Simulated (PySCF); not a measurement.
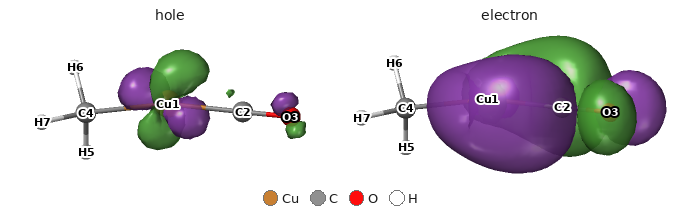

*Cu(CO)Me (C2H3CuO). Leading natural transition orbital pair of S₃ (TDA singlet states); the surfaces enclose about 78 % of each orbital's density.*

Method: CAM-B3LYP/def2-SVPD; geometry: GFN2-xTB; program: PySCF. This is a single-reference result, which may miss multireference character in this system. No frequency check shows the geometry to be a minimum. GFN2-xTB bond lengths at metals and heavier atoms can be off by up to 0.1 Å and shapes distorted, which carries into these values.

Q: Give its energy and the atoms that hole and electron lie on.

A: 4.76 eV (260 nm), f = 0.005, mixed metal–ligand; the leading pair carries 84 %; hole on Cu1 (84 %) and C2 (5 %), electron on C2 (45 %), Cu1 (30 %) and O3 (22 %) (shares are of the whole state, not of the leading pair alone); their centroids lie 1.4 Å apart; S₄ and S₅ lie within 0.1 eV of it. In canonical orbitals it is mainly HOMO−1 → LUMO+1 (69 %). The HOMO–LUMO gap is 6.76 eV.

Cost of the run: 5.1 min on 1 thread of Arm Neoverse V2, with other jobs on the host, peak memory 0.65 GiB.
